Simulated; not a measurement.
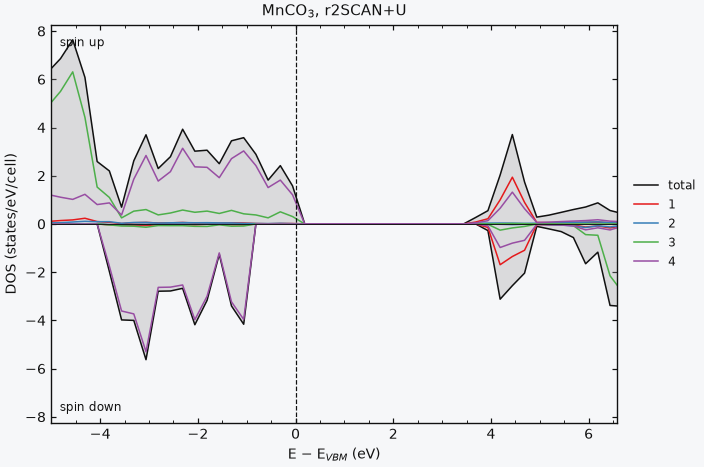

Density of states. Energies are counted from the top of the valence band. The partial curves are projected on Löwdin-orthogonalised atomic shells. Spin-down states are drawn negative.

The material is MnCO₃, space group P1 (No. 1), 10 atoms in the cell.

Method: DFT with r2SCAN, PAW plane waves, Ueff = 5.74 eV on Mn d, spin-polarised, 5×5×4 k mesh.

Question: The numbered curves are projections. Which is which? The candidates: C 2p, Mn 3d, O 2p, O 2s.

Answer: 1 is C 2p; 2 is O 2s; 3 is Mn 3d; 4 is O 2p.

Question: Metal or insulator, going by the density of states?

Answer: There is a gap; over the k points computed it is 3.59 eV.

The atoms aren't at rest in this cell (largest force 7.6 eV/Å), so the relaxed material can differ. The cell is at −11 GPa in this functional.

Run time: the run behind this (10 atoms in its input) took 2.9 min of wall time on 2 threads (processor not recorded). The program was a development build.
